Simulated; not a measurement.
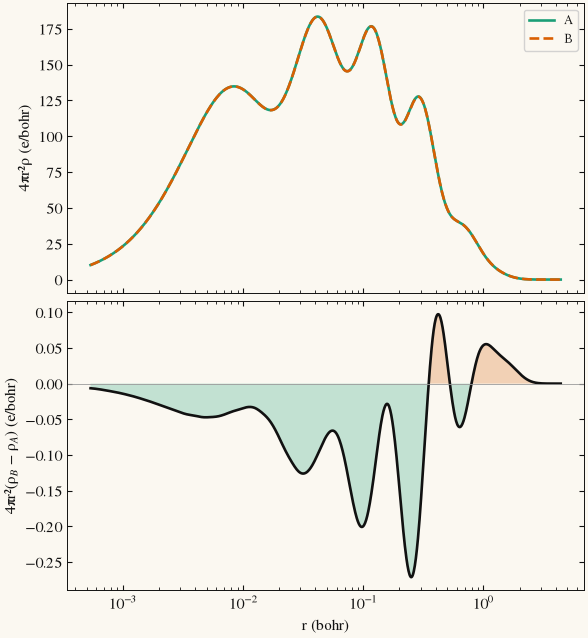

The Np¹²⁺ ion in [Xe] 4f14 5d10 6s2 6p1 (high spin) was computed by two methods: Slater X-alpha with alpha = 0.668; Slater X-alpha with alpha = 0.705. Both runs are scalar-relativistic, spin-polarised and spherical. Computed with the in-house radial solver.

The plot shows both radial densities and the radial density of run B less that of run A; on the logarithmic r axis, areas aren't charges.

A is Slater X-alpha with alpha = 0.705 and B is Slater X-alpha with alpha = 0.668.

> Where does the charge move between the methods?

B holds 0.057 electrons more than A where the difference is positive (most at r = 0.42 bohr) and as many fewer where it is negative (most at r = 0.25 bohr), out of 81 electrons.

Timing: two timed runs behind this needed 0.38 s of wall time each, on one thread (processor not recorded).
